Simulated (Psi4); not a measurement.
**Single-point calculation of SiNH₃BrCl (part 1 of 2)**

- system: SiNH₃BrCl, SMILES N[SiH](Cl)Br
- method: TPSSh/def2-TZVPP, RKS (Psi4 1.11)

The geometry comes from this level: PBE0-D4/def2-TZVP.

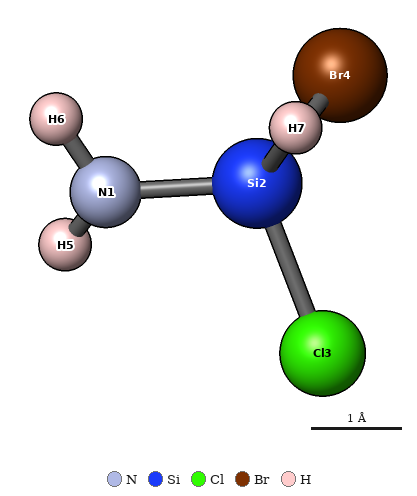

**Figure 1.** The structure as given in the input (ball-and-stick view, seen at a tilt; atoms are numbered from 1 in the order of the input). Bond lengths as drawn: Br–Si 2.23 Å, Cl–Si 2.04 Å, H–N 1.01 Å, H–Si 1.47 Å and N–Si 1.69 Å.

Input file (job.dat)
```
memory 1600 MB

molecule system {
  0 1
  N     -0.095600     1.096300     0.190900
  Si     0.276900    -0.535500    -0.064700
  Cl     0.094900    -1.496700     1.726200
  Br    -1.045400    -1.589300    -1.513000
  H     -0.896500     1.352400     0.746500
  H      0.080600     1.768100    -0.539800
  H      1.646300    -0.663200    -0.591700
  symmetry c1
}

set basis def2-TZVPP
set scf_type df
set basis_guess true

energy("tpssh")
print_variables()
```

Hardware: 1 thread of AMD EPYC (Zen 3), 16 GiB of memory available, shared host.

Run as:
```bash
psi4 job.dat job.out -n 1
```

The program's output
```
Psi4 1.11 release

  //>>>>>>>>>>>>>>>>>>>>>>>>>>>>>>>>>>>//
  //    Guess SCF, def2-sv_p_ Basis    //
  //<<<<<<<<<<<<<<<<<<<<<<<<<<<<<<<<<<<//

   => Loading Basis Set <=

    Name: DEF2-SV_P_
    Role: ORBITAL
    Keyword: BASIS

         ---------------------------------------------------------
                           SCF Castup computation
         ---------------------------------------------------------
                                   SCF
                              RKS Reference
                        1 Threads,   1525 MiB Core
         ---------------------------------------------------------

  ==> Geometry <==

    Molecular point group: c1
    Full point group: C1

    Geometry (in Angstrom), charge = 0, multiplicity = 1:

       Center              X                  Y                   Z               Mass
    ------------   -----------------  -----------------  -----------------  -----------------
         N            0.357149509247     2.197159766828     0.559487694611    14.003074004430
         SI           0.729649509247     0.565359766828     0.303887694611    27.976926534650
         CL           0.547649509247    -0.395840233172     2.094787694611    34.968852682000
         BR          -0.592650490753    -0.488440233172    -1.144412305389    78.918337600000
         H           -0.443750490753     2.453259766828     1.115087694611     1.007825032230
         H            0.533349509247     2.868959766828    -0.171212305389     1.007825032230
         H            2.099049509247     0.437659766828    -0.223112305389     1.007825032230

  Running in c1 symmetry.

  Rotational constants: A =      0.13989  B =      0.05062  C =      0.03947 [cm^-1]
  Rotational constants: A =   4193.66560  B =   1517.63036  C =   1183.20074 [MHz]
  Nuclear repulsion =  405.522552360723807

  Charge       = 0
  Multiplicity = 1
  Electrons    = 76
  Nalpha       = 38
  Nbeta        = 38

  ==> Algorithm <==

  SCF Algorithm Type is DF.
  DIIS enabled.
  MOM disabled.
  Fractional occupation disabled.
  Guess Type is SAD.
  Energy threshold   = 1.00e-06
  Density threshold  = 1.00e-06
  Integral threshold = 1.00e-12

  ==> Primary Basis <==

  Basis Set: DEF2-SV_P_
    Blend: DEF2-SV_P_
    Number of shells: 40
    Number of basis functions: 88
    Number of Cartesian functions: 94
    Spherical Harmonics?: true
    Max angular momentum: 2

  ==> DFT Potential <==

   => LibXC <=

    Version 7.1.2

   => Composite Functional: TPSSH <=

    TPSSh Hyb-GGA Exchange-Correlation Functional

    Deriv               =              1
    GGA                 =           TRUE
    Meta                =           TRUE

    Exchange Hybrid     =           TRUE
    MP2 Hybrid          =          FALSE

   => Exchange Functionals <=

    0.9000   Tao, Perdew, Staroverov & Scuseria

   => Exact (HF) Exchange <=

    0.1000               HF

   => Correlation Functionals <=

    1.0000   Tao, Perdew, Staroverov & Scuseria

   => LibXC Density Thresholds  <==

    XC_HYB_MGGA_XC_TPSSH:  1.00E-15

   => Molecular Quadrature <=

    Radial Scheme          =       TREUTLER
    Pruning Scheme         =           NONE
    Nuclear Scheme         =       TREUTLER

    Blocking Scheme        =         OCTREE
    BS radius alpha        =              1
    Pruning alpha          =              1
    Radial Points          =             75
    Spherical Points       =            302
    Total Points           =         149204
    Total Blocks           =           1188
    Max Points             =            255
    Max Functions          =             81
    Weights Tolerance      =       1.00E-15

   => Loading Basis Set <=

    Name: (DEF2-SV_P_ AUX)
    Role: JKFIT
    Keyword: DF_BASIS_SCF

  ==> Integral Setup <==

  DFHelper Memory: AOs need 0.041 GiB; user supplied 0.466 GiB.
  SCF_SUBTYPE=INCORE selected. In-core MEM_DF algorithm will be used.
  Using in-core AOs.

  ==> MemDFJK: Density-Fitted J/K Matrices <==

    J tasked:                   Yes
    K tasked:                   Yes
    wK tasked:                   No
    Memory [MiB]:               477
    Algorithm:                 Core
    Schwarz Cutoff:           1E-12
    Mask sparsity (%):       4.9587
    Fitting Condition:        1E-10

   => Auxiliary Basis Set <=

  Basis Set: (DEF2-SV_P_ AUX)
    Blend: DEF2-UNIVERSAL-JKFIT
    Number of shells: 179
    Number of basis functions: 653
    Number of Cartesian functions: 834
    Spherical Harmonics?: true
    Max angular momentum: 5

  Cached 100.0% of DFT collocation blocks in 0.651 [GiB].

  Minimum eigenvalue in the overlap matrix is 9.9341384918E-03.
  Reciprocal condition number of the overlap matrix is 2.1622280645E-03.
    Using symmetric orthogonalization.

  ==> Pre-Iterations <==

  SCF Guess: Superposition of Atomic Densities via on-the-fly atomic UHF (no occupation information).

   -------------------------
    Irrep   Nso     Nmo
   -------------------------
     A         88      88
   -------------------------
    Total      88      88
   -------------------------

  ==> Iterations <==

                           Total Energy        Delta E     RMS |[F,P]|

   @DF-RKS iter SAD: -3378.32929849645598   -3.37833e+03   0.00000e+00
   @DF-RKS iter   1: -3379.35315207560870   -1.02385e+00   1.76433e-02 DIIS/ADIIS
   @DF-RKS iter   2: -3379.02678114918535    3.26371e-01   1.94060e-02 DIIS/ADIIS
   @DF-RKS iter   3: -3379.84818211655511   -8.21401e-01   3.21869e-03 DIIS/ADIIS
   @DF-RKS iter   4: -3379.88101151311457   -3.28294e-02   5.01148e-04 DIIS/ADIIS
   @DF-RKS iter   5: -3379.88161742777538   -6.05915e-04   2.01709e-04 DIIS/ADIIS
   @DF-RKS iter   6: -3379.88180234140782   -1.84914e-04   4.49279e-05 DIIS
   @DF-RKS iter   7: -3379.88181228227495   -9.94087e-06   1.02946e-05 DIIS
   @DF-RKS iter   8: -3379.88181271069288   -4.28418e-07   2.61006e-06 DIIS
   @DF-RKS iter   9: -3379.88181274158069   -3.08878e-08   4.51080e-07 DIIS
  Energy and wave function converged.

  ==> Post-Iterations <==

   Electrons on quadrature grid:
      Ntotal   =   76.0000033400 ; deviation = 3.340e-06

    Orbital Energies [Eh]
    ---------------------

    Doubly Occupied:

       1A   -482.482675     2A   -101.351612     3A    -66.056217
       4A    -62.232068     5A    -56.033595     6A    -56.031429
       7A    -56.031383     8A    -14.259970     9A     -9.379843
      10A     -8.605304    11A     -7.132801    12A     -7.126281
      13A     -7.125990    14A     -6.427501    15A     -6.419410
      16A     -6.419241    17A     -5.290651    18A     -3.644066
      19A     -3.642376    20A     -3.639864    21A     -2.551413
      22A     -2.549166    23A     -2.549013    24A     -2.542751
      25A     -2.542733    26A     -0.853542    27A     -0.807821
      28A     -0.748529    29A     -0.529522    30A     -0.504481
      31A     -0.420626    32A     -0.385837    33A     -0.379699
      34A     -0.320428    35A     -0.313541    36A     -0.292019
      37A     -0.282653    38A     -0.263092

    Virtual:

      39A      0.010859    40A      0.022739    41A      0.038055
      42A      0.074613    43A      0.103057    44A      0.109463
      45A      0.188018    46A      0.283917    47A      0.311138
      48A      0.312682    49A      0.353647    50A      0.403796
      51A      0.435135    52A      0.504538    53A      0.508701
      54A      0.517267    55A      0.533435    56A      0.550660
      57A      0.581610    58A      0.599012    59A      0.613248
      60A      0.652213    61A      0.687781    62A      0.702627
      63A      0.726893    64A      0.738019    65A      0.752272
      66A      0.776131    67A      0.808881    68A      0.825939
      69A      0.835691    70A      0.866206    71A      0.937222
      72A      0.957196    73A      0.995752    74A      1.006441
      75A      1.021109    76A      1.061751    77A      1.141747
      78A      1.356103    79A      2.119031    80A      2.209390
      81A      2.438085    82A      2.625262    83A      2.629105
      84A      3.415664    85A      3.416954    86A      3.481769
      87A      3.489378    88A      3.654539

    Final Occupation by Irrep:
              A
    DOCC [    38 ]
    NA   [    38 ]
    NB   [    38 ]

  @DF-RKS Final Energy: -3379.88181274158069

   => Energetics <=

    Nuclear Repulsion Energy =            405.5225523607238074
    One-Electron Energy =               -5503.4848272208928393
    Two-Electron Energy =                1852.1479453642664339
    DFT Exchange-Correlation Energy =    -134.0674832456782610
    Empirical Dispersion Energy =           0.0000000000000000
    VV10 Nonlocal Energy =                  0.0000000000000000
    Total Energy =                      -3379.8818127415806885

Computation Completed

  //>>>>>>>>>>>>>>>>>>>>>>>>>>>>>>>>>>>//
  //               TPSSH               //
  //<<<<<<<<<<<<<<<<<<<<<<<<<<<<<<<<<<<//

   => Loading Basis Set <=

    Name: DEF2-TZVPP
    Role: ORBITAL
    Keyword: BASIS

         ---------------------------------------------------------
                                   SCF
                              RKS Reference
                        1 Threads,   1525 MiB Core
         ---------------------------------------------------------

  ==> Geometry <==

    Molecular point group: c1
    Full point group: C1

    Geometry (in Angstrom), charge = 0, multiplicity = 1:

       Center              X                  Y                   Z               Mass
    ------------   -----------------  -----------------  -----------------  -----------------
         N            0.357149509247     2.197159766828     0.559487694611    14.003074004430
         SI           0.729649509247     0.565359766828     0.303887694611    27.976926534650
         CL           0.547649509247    -0.395840233172     2.094787694611    34.968852682000
         BR          -0.592650490753    -0.488440233172    -1.144412305389    78.918337600000
         H           -0.443750490753     2.453259766828     1.115087694611     1.007825032230
         H            0.533349509247     2.868959766828    -0.171212305389     1.007825032230
         H            2.099049509247     0.437659766828    -0.223112305389     1.007825032230

  Running in c1 symmetry.

  Rotational constants: A =      0.13989  B =      0.05062  C =      0.03947 [cm^-1]
  Rotational constants: A =   4193.66560  B =   1517.63036  C =   1183.20074 [MHz]
  Nuclear repulsion =  405.522552360723694

  Charge       = 0
  Multiplicity = 1
  Electrons    = 76
  Nalpha       = 38
  Nbeta        = 38

  ==> Algorithm <==

  SCF Algorithm Type is DF.
  DIIS enabled.
  MOM disabled.
  Fractional occupation disabled.
  Guess Type is SAD.
  Energy threshold   = 1.00e-06
  Density threshold  = 1.00e-06
  Integral threshold = 1.00e-12

  ==> Primary Basis <==

  Basis Set: DEF2-TZVPP
    Blend: DEF2-TZVPP
    Number of shells: 73
    Number of basis functions: 205
    Number of Cartesian functions: 232
    Spherical Harmonics?: true
    Max angular momentum: 3

  ==> DFT Potential <==

   => LibXC <=

    Version 7.1.2

   => Composite Functional: TPSSH <=

    TPSSh Hyb-GGA Exchange-Correlation Functional

    Deriv               =              1
    GGA                 =           TRUE
    Meta                =           TRUE
```

Time and hardware: the Psi4 run behind this (7 atoms in its input) took 33 s of wall time on one thread of AMD EPYC 7R43 (Zen 3). The machine was shared, so the time is rough.
